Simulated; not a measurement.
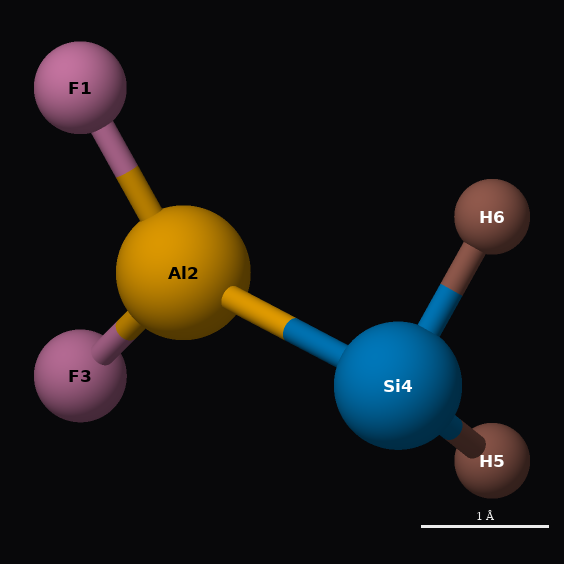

The view is orthographic, and the bar gives the scale. State: charge −1, singlet. Computed geometry: PBE0-D4/def2-TZVPD optimisation. No frequency run is at hand to confirm it as a minimum.

Write Cartesian coordinates in Å in the frame of the picture: x to the right, y up, z towards the viewer, origin at the mean of the atomic positions.

```xyz
6
AlF2H2Si
F   -1.64   1.68  -0.16
Al  -0.83   0.22  -0.35
F   -1.64  -0.60  -1.58
Si   0.87  -0.68   1.09
H    1.62  -1.27  -0.11
H    1.62   0.66   1.10
```

Run time: the PBE0-D4/def2-TZVPD run behind this (6 atoms in its input) needed 40 s of wall time on 2 threads of Arm Neoverse V1. The host was shared with other jobs. The program was a development build.
